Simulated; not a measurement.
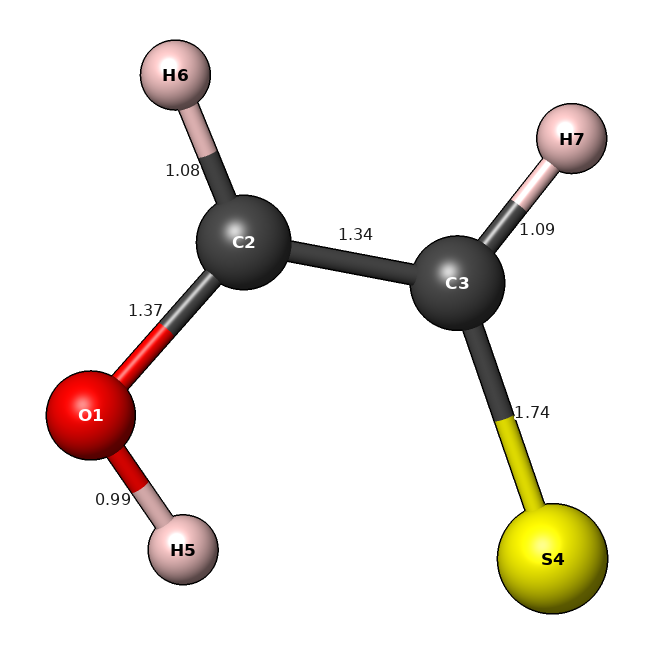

The numbers beside the sticks are distances in Å. Sticks don't show bond order. The species has charge −1 and is a spin singlet. The computed structure is the end point of a PBE0-D4/def2-TZVPD optimisation. No frequency run is at hand to confirm it as a minimum.

Which of the marked bonds are single, double, triple or aromatic?

Answer. O1–C2 single; O1–H5 single; C2–C3 double; C2–H6 single; C3–S4 single; C3–H7 single. This is one Lewis structure.

Give the structure as SMILES.

Answer. O/C=C\[S-]

Run time: the PBE0-D4/def2-TZVPD relaxation behind this (7 atoms in its input) took 33 s (wall time) on 2 threads of Arm Neoverse V2. The host was shared, and the program was a development build.
